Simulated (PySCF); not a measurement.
C2H6B: geometry relaxation (part 1 of 3)

The run: geometry relaxation of C2H6B, multiplicity 2. Method and program: MP2/6-31G*, UHF (PySCF 2.14.0).

The geometry comes from this level: GFN2-xTB. Figures and captions count atoms from 1; the log counts them from 0 in places.

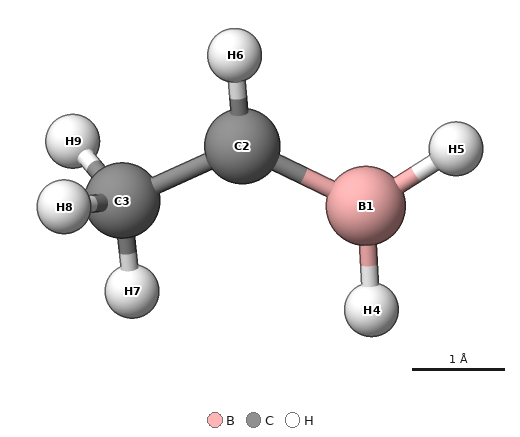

Figure 1. The input geometry (ball-and-stick view, seen at a tilt; atoms are numbered from 1 in the order of the input). Bond lengths as drawn: B–C 1.51 Å, B–H 1.17 Å, C–C 1.48 Å and C–H 1.09 Å.

## The input (input.py)
```python
from pyscf import gto, mp
from pyscf.geomopt.geometric_solver import kernel as optimise

molecule = gto.M(
    atom=[
    ('B', (-0.786130, 0.737560, -1.043860)),
    ('C', (0.212100, 0.495400, 0.062070)),
    ('C', (0.460780, -0.799840, 0.728680)),
    ('H', (-1.314090, -0.170770, -1.566770)),
    ('H', (-1.034110, 1.832180, -1.381310)),
    ('H', (0.831850, 1.298890, 0.448340)),
    ('H', (-0.168170, -1.589660, 0.326660)),
    ('H', (1.511020, -1.087000, 0.620420)),
    ('H', (0.286740, -0.716760, 1.805780)),
],
    max_memory=1860,
    spin=1,
    verbose=3,
    basis='6-31g*',
    charge=0,
)

myscf = molecule.UHF()
myscf.conv_tol = 1e-10
myscf.kernel()
if not myscf.converged:
    myscf = myscf.newton().run(myscf.mo_coeff, myscf.mo_occ)
pt = mp.MP2(myscf, frozen=3).run()
converged, mol_eq = optimise(pt, maxsteps=60, convergence_set='GAU_TIGHT')
print('converged:', converged)
print(mol_eq.tostring())

myscf.reset(mol_eq)
molecule = mol_eq
myscf.kernel()
if not myscf.converged:
    myscf = myscf.newton().run(myscf.mo_coeff, myscf.mo_occ)
pt = mp.MP2(myscf, frozen=3).run()
e_tot = pt.e_tot
print(f'total energy: {e_tot:.8f} hartree')
```

Launch command:
```bash
OMP_NUM_THREADS=1 python input.py
```

## What the program printed
```
WARN: HOMO -0.165855317057666 >= LUMO -0.165855317057666

converged SCF energy = -103.861000624627  <S^2> = 0.75767311  2S+1 = 2.0076584
E(UMP2) = -104.168156807378  E_corr = -0.307156182751333
E(SCS-UMP2) = -104.171632460169  E_corr = -0.310631835542533

#|     Arguments passed to driver run_optimizer():      |#
convergence_set           GAU_TIGHT
customengine              <pyscf.geomopt.geometric_solver.PySCFEngine object>
maxiter                   60
----------------------------------------------------------
Custom engine selected.
Bonds will be generated from interatomic distances less than 1.20 times sum of covalent radii
27 internal coordinates being used (instead of 27 Cartesians)
Internal coordinate system (atoms numbered from 1):
Distance 1-2
Distance 1-4
Distance 1-5
Distance 2-3
Distance 2-6
Distance 3-7
Distance 3-8
Distance 3-9
Angle 2-1-5
Angle 4-1-5
Angle 1-2-6
Angle 3-2-6
Angle 2-3-7
Angle 2-3-8
Angle 2-3-9
Angle 7-3-8
Angle 7-3-9
Angle 8-3-9
Out-of-Plane 1-2-4-5
Out-of-Plane 2-1-3-6
Dihedral 4-1-2-3
Dihedral 4-1-2-6
Dihedral 5-1-2-3
Dihedral 5-1-2-6
Dihedral 1-2-3-7
Dihedral 1-2-3-8
Dihedral 1-2-3-9
Dihedral 6-2-3-7
Dihedral 6-2-3-8
Dihedral 6-2-3-9
Translation-X 1-9
Translation-Y 1-9
Translation-Z 1-9
Rotation-A 1-9
Rotation-B 1-9
Rotation-C 1-9
<class 'geometric.internal.Distance'> : 8
<class 'geometric.internal.Angle'> : 10
<class 'geometric.internal.OutOfPlane'> : 2
<class 'geometric.internal.Dihedral'> : 10
<class 'geometric.internal.TranslationX'> : 1
<class 'geometric.internal.TranslationY'> : 1
<class 'geometric.internal.TranslationZ'> : 1
<class 'geometric.internal.RotationA'> : 1
<class 'geometric.internal.RotationB'> : 1
<class 'geometric.internal.RotationC'> : 1
> ===== Optimization Info: ====
> Job type: Energy minimization
> Maximum number of optimization cycles: 60
> Initial / maximum trust radius (Angstrom): 0.100 / 0.300
> Convergence Criteria:
> Will converge when all 5 criteria are reached:
>  |Delta-E| < 1.00e-06
>  RMS-Grad  < 1.00e-05
>  Max-Grad  < 1.50e-05
>  RMS-Disp  < 4.00e-05
>  Max-Disp  < 6.00e-05
> === End Optimization Info ===

Geometry optimization cycle 1
Cartesian coordinates (Angstrom)
 Atom        New coordinates             dX        dY        dZ
   B  -0.786130   0.737560  -1.043860    0.000000  0.000000  0.000000
   C   0.212100   0.495400   0.062070    0.000000  0.000000 -0.000000
   C   0.460780  -0.799840   0.728680    0.000000  0.000000  0.000000
   H  -1.314090  -0.170770  -1.566770    0.000000  0.000000  0.000000
   H  -1.034110   1.832180  -1.381310    0.000000 -0.000000  0.000000
   H   0.831850   1.298890   0.448340    0.000000  0.000000  0.000000
   H  -0.168170  -1.589660   0.326660    0.000000  0.000000  0.000000
   H   1.511020  -1.087000   0.620420    0.000000  0.000000  0.000000
   H   0.286740  -0.716760   1.805780    0.000000  0.000000  0.000000

WARN: Mole.unit (angstrom) is changed to Bohr

converged SCF energy = -103.861000624631  <S^2> = 0.75767319  2S+1 = 2.0076585
E(UMP2_Scanner) = -104.16815680186  E_corr = -0.307156177228967
E(SCS-UMP2_Scanner) = -104.171632453228  E_corr = -0.310631828597144
--------------- UMP2_Scanner gradients ---------------
         x                y                z
0 B    -0.0021267711    -0.0013562636    -0.0015343768
1 C    -0.0050380320    -0.0031838253    -0.0046911722
2 C    -0.0016927656     0.0048123189    -0.0020306749
3 H     0.0064819826     0.0093533487     0.0049197561
4 H     0.0026432416    -0.0112736763     0.0049545949
5 H    -0.0000727716    -0.0045606659     0.0000254158
6 H     0.0012191727     0.0034971555     0.0003334906
7 H    -0.0025161066     0.0020966454     0.0004709213
8 H     0.0011020499     0.0006149626    -0.0024479548
----------------------------------------------
cycle 1: E = -104.168156802  dE = -104.168  norm(grad) = 0.0214917
Step    0 : Gradient = 7.164e-03/1.259e-02 (rms/max) Energy = -104.1681568019
Hessian Eigenvalues: 2.30000e-02 2.30000e-02 2.53651e-02 ... 3.48241e-01 3.51916e-01 3.53064e-01

Geometry optimization cycle 2
Cartesian coordinates (Angstrom)
 Atom        New coordinates             dX        dY        dZ
   B  -0.790851   0.750978  -1.050860   -0.004721  0.013418 -0.007000
   C   0.216516   0.505821   0.072055    0.004416  0.010421  0.009985
   C   0.470085  -0.810508   0.734932    0.009305 -0.010668  0.006252
   H  -1.350763  -0.179981  -1.555927   -0.036673 -0.009211  0.010843
   H  -1.027741   1.861987  -1.427125    0.006369  0.029807 -0.045815
   H   0.825752   1.325669   0.455054   -0.006098  0.026779  0.006714
   H  -0.152318  -1.608697   0.325586    0.015852 -0.019037 -0.001074
   H   1.524329  -1.102296   0.631043    0.013309 -0.015296  0.010623
   H   0.284980  -0.742973   1.815251   -0.001760 -0.026213  0.009471
converged SCF energy = -103.862129697993  <S^2> = 0.75786852  2S+1 = 2.0078531
E(UMP2_Scanner) = -104.169345983123  E_corr = -0.307216285129324
E(SCS-UMP2_Scanner) = -104.173084928536  E_corr = -0.310955230542143
--------------- UMP2_Scanner gradients ---------------
         x                y                z
0 B    -0.0004662636     0.0003428767    -0.0007397224
1 C    -0.0002073403     0.0008691221    -0.0003970282
2 C    -0.0013780184    -0.0004097158    -0.0000647822
3 H     0.0006832350    -0.0005798912    -0.0002077899
4 H    -0.0005822710     0.0005977441     0.0004975622
5 H     0.0009651621     0.0000784894    -0.0001284037
6 H     0.0001666620    -0.0005332267     0.0003696446
7 H     0.0003956828    -0.0001775719     0.0003831305
8 H     0.0004231515    -0.0001878268     0.0002873892
----------------------------------------------
cycle 2: E = -104.169345983  dE = -0.00118918  norm(grad) = 0.00278102
Step    1 : Displace = 2.984e-02/5.503e-02 (rms/max) Trust = 1.000e-01 (=) Grad = 9.270e-04/1.439e-03 (rms/max) E (change) = -104.1693459831 (-1.189e-03) Quality = 0.983
Hessian Eigenvalues: 2.07420e-02 2.30000e-02 2.53644e-02 ... 3.51651e-01 3.52565e-01 3.75185e-01

Geometry optimization cycle 3
Cartesian coordinates (Angstrom)
 Atom        New coordinates             dX        dY        dZ
   B  -0.791348   0.746369  -1.047803   -0.000497 -0.004609  0.003057
   C   0.214873   0.505791   0.077126   -0.001643 -0.000030  0.005071
   C   0.474424  -0.810469   0.734830    0.004339  0.000039 -0.000101
   H  -1.376224  -0.175223  -1.543881   -0.025461  0.004758  0.012046
   H  -1.004666   1.856076  -1.442702    0.023075 -0.005911 -0.015577
   H   0.816158   1.329933   0.461922   -0.009595  0.004264  0.006868
   H  -0.144100  -1.606458   0.315320    0.008219  0.002239 -0.010266
   H   1.529859  -1.096704   0.631214    0.005530  0.005592  0.000171
   H   0.281013  -0.749315   1.813983   -0.003966 -0.006342 -0.001268
converged SCF energy = -103.862244541318  <S^2> = 0.75779197  2S+1 = 2.0077768
E(UMP2_Scanner) = -104.169443831505  E_corr = -0.307199290187409
E(SCS-UMP2_Scanner) = -104.173178110535  E_corr = -0.310933569217617
--------------- UMP2_Scanner gradients ---------------
         x                y                z
0 B    -0.0000135216    -0.0007904894     0.0001840502
1 C     0.0003222426     0.0009797669     0.0003551050
2 C    -0.0006511259    -0.0000993610     0.0001408518
3 H    -0.0001461473    -0.0003614379    -0.0009372873
4 H    -0.0004106417     0.0005730777     0.0002793840
5 H     0.0006349899    -0.0000328369    -0.0002079171
6 H    -0.0000462446    -0.0001780091     0.0000004645
7 H     0.0002697913    -0.0001182913     0.0000100125
8 H     0.0000406573     0.0000275810     0.0001753366
----------------------------------------------
cycle 3: E = -104.169443832  dE = -9.78484e-05  norm(grad) = 0.00212355
Step    2 : Displace = 1.549e-02/2.860e-02 (rms/max) Trust = 1.414e-01 (+) Grad = 7.079e-04/1.091e-03 (rms/max) E (change) = -104.1694438315 (-9.785e-05) Quality = 1.453
Hessian Eigenvalues: 6.47831e-03 2.30002e-02 2.53765e-02 ... 3.52168e-01 3.52699e-01 3.88152e-01

Geometry optimization cycle 4
Cartesian coordinates (Angstrom)
 Atom        New coordinates             dX        dY        dZ
   B  -0.792956   0.750549  -1.045104   -0.001608  0.004180  0.002698
   C   0.205063   0.501708   0.083861   -0.009810 -0.004083  0.006735
   C   0.482916  -0.813049   0.732699    0.008493 -0.002581 -0.002131
   H  -1.424453  -0.163660  -1.494506   -0.048230  0.011563  0.049375
   H  -0.953851   1.849228  -1.491515    0.050814 -0.006848 -0.048813
   H   0.788664   1.332700   0.477870   -0.027494  0.002767  0.015948
   H  -0.121001  -1.610197   0.294861    0.023099 -0.003738 -0.020459
   H   1.542381  -1.081210   0.632732    0.012522  0.015494  0.001518
   H   0.273228  -0.766069   1.809111   -0.007786 -0.016754 -0.004871
converged SCF energy = -103.862379662152  <S^2> = 0.75766403  2S+1 = 2.0076494
E(UMP2_Scanner) = -104.169531054463  E_corr = -0.307151392311826
E(SCS-UMP2_Scanner) = -104.173248862052  E_corr = -0.310869199900906
--------------- UMP2_Scanner gradients ---------------
         x                y                z
0 B     0.0008073858     0.0012071827     0.0006690242
1 C    -0.0005958650    -0.0019544476     0.0002049954
2 C     0.0014771807     0.0004913795     0.0013196965
3 H    -0.0000142747    -0.0003732641    -0.0001046007
4 H    -0.0003613456     0.0003872040    -0.0004326258
5 H    -0.0005164448    -0.0003871758    -0.0006904313
6 H    -0.0002206062     0.0005760910    -0.0004498408
7 H    -0.0001469631    -0.0000684264    -0.0004028770
8 H    -0.0004290671     0.0001214567    -0.0001133405
----------------------------------------------
cycle 4: E = -104.169531054  dE = -8.7223e-05  norm(grad) = 0.00366517
Step    3 : Displace = 3.790e-02/7.067e-02 (rms/max) Trust = 2.000e-01 (+) Grad = 1.222e-03/2.054e-03 (rms/max) E (change) = -104.1695310545 (-8.722e-05) Quality = 0.809
Hessian Eigenvalues: 5.12896e-03 2.30017e-02 2.53878e-02 ... 3.52099e-01 3.63998e-01 3.88199e-01

Geometry optimization cycle 5
Cartesian coordinates (Angstrom)
 Atom        New coordinates             dX        dY        dZ
   B  -0.790949   0.746697  -1.041846    0.002007 -0.003852  0.003258
   C   0.209280   0.510630   0.087859    0.004217  0.008922  0.003998
   C   0.480092  -0.811250   0.726831   -0.002825  0.001799 -0.005868
   H  -1.429496  -0.168789  -1.476007   -0.005042 -0.005129  0.018499
   H  -0.946529   1.839529  -1.501356    0.007322 -0.009699 -0.009841
   H   0.790751   1.341982   0.486648    0.002086  0.009282  0.008778
   H  -0.122044  -1.607214   0.284160   -0.001043  0.002983 -0.010702
   H   1.539731  -1.079741   0.630473   -0.002650  0.001469 -0.002259
   H   0.269155  -0.771844   1.803248   -0.004073 -0.005775 -0.005863
converged SCF energy = -103.8623684465  <S^2> = 0.75768604  2S+1 = 2.0076713
E(UMP2_Scanner) = -104.169548535674  E_corr = -0.307180089173727
E(SCS-UMP2_Scanner) = -104.173263027801  E_corr = -0.310894581301062
--------------- UMP2_Scanner gradients ---------------
         x                y                z
0 B     0.0002927120    -0.0004393723     0.0003442609
1 C     0.0005547959     0.0001747931     0.0007453438
2 C     0.0000102009    -0.0002352053    -0.0000771826
3 H    -0.0000588608     0.0000320760    -0.0000280729
4 H    -0.0000290276    -0.0001064475    -0.0000080873
5 H    -0.0001494988     0.0004183761    -0.0003367469
6 H    -0.0000804570    -0.0000843547    -0.0000869186
7 H    -0.0002875584     0.0001196702    -0.0002676219
8 H    -0.0002523062     0.0001204644    -0.0002849743
----------------------------------------------
cycle 5: E = -104.169548536  dE = -1.74812e-05  norm(grad) = 0.00142477
Step    4 : Displace = 1.163e-02/1.945e-02 (rms/max) Trust = 2.828e-01 (+) Grad = 4.749e-04/9.455e-04 (rms/max) E (change) = -104.1695485357 (-1.748e-05) Quality = 0.542
Hessian Eigenvalues: 5.44330e-03 2.29875e-02 2.52886e-02 ... 3.51895e-01 3.72223e-01 4.95823e-01

Geometry optimization cycle 6
Cartesian coordinates (Angstrom)
 Atom        New coordinates             dX        dY        dZ
   B  -0.793534   0.748334  -1.045789   -0.002585  0.001637 -0.003942
   C   0.205947   0.506230   0.084117   -0.003333 -0.004399 -0.003742
   C   0.481063  -0.812455   0.729174    0.000971 -0.001205  0.002344
   H  -1.432704  -0.162237  -1.488921   -0.003208  0.006552 -0.012914
   H  -0.947012   1.844900  -1.496642   -0.000483  0.005371  0.004714
   H   0.789192   1.335769   0.484573   -0.001559 -0.006213 -0.002075
   H  -0.118558  -1.613669   0.292883    0.003485 -0.006456  0.008723
   H   1.541902  -1.078249   0.634231    0.002171  0.001492  0.003758
   H   0.273695  -0.768622   1.806382    0.004541  0.003222  0.003134
converged SCF energy = -103.862403111805  <S^2> = 0.75769793  2S+1 = 2.0076832
E(UMP2_Scanner) = -104.169559278851  E_corr = -0.307156167046326
E(SCS-UMP2_Scanner) = -104.173284988315  E_corr = -0.310881876510374
--------------- UMP2_Scanner gradients ---------------
         x                y                z
0 B     0.0000069530    -0.0001076537    -0.0000074893
1 C    -0.0000074120     0.0001556706     0.0000213620
2 C     0.0000853971    -0.0000348888     0.0000942003
3 H    -0.0001035197     0.0001671512    -0.0001599731
4 H    -0.0000263749    -0.0001574417     0.0000498848
5 H     0.0000923139     0.0001051293     0.0000004512
6 H     0.0000172258    -0.0000584407     0.0000335699
7 H    -0.0000620002    -0.0000132498     0.0000225406
8 H    -0.0000025830    -0.0000562765    -0.0000545463
```

Timing: the PySCF run behind this (9 atoms in its input) took 44 s of wall time on one thread of Intel Xeon Platinum 8488C (Sapphire Rapids). The host was shared with other jobs, which can slow a run.
